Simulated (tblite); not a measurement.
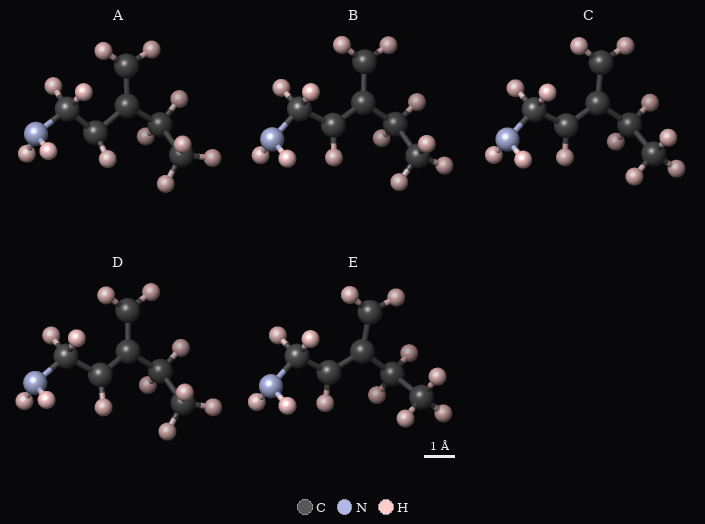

5 geometries from one relaxation of C$_{6}$H$_{12}$N (multiplicity 2), in shuffled order. Style: ball-and-stick. Shown at a tilt.

Theory: GFN2-xTB geometry optimisation, gas phase in tblite 0.8.0. 

Put them in the order of the run, from the start to the converged end.

Answer. A, D, B, C, E. They are steps 0, 10, 39, 70, 100, at +110.4 kJ/mol, +14.7 kJ/mol, +4.10 kJ/mol, +1.63 kJ/mol relative to the last. After 100 geometry steps the energy has fallen by 110.4 kJ/mol. An H atom moves most after the best rigid fit: 1.06 Å. By element the largest moves are H 1.06 Å, C 0.31 Å, N 0.19 Å. Near-neighbour distances that change, for instance: C–C 1.478 → 1.386 Å, H–N 1.062 → 1.015 Å, C–H 1.125 → 1.088 Å, C–C 1.496 → 1.528 Å. Among the angles between lasting bonds that change: C–C–C 109.2° → 125.6°, C–C–H 115.4° → 109.3°, C–C–H 114.9° → 120.9°. Among other motions, groups turn about C–C by about 25°, C–C by about 25°. The run took 0.95 s on 1 thread of Intel(R) Xeon(R) Platinum 8259CL CPU @ 2.50GHz (shared host).
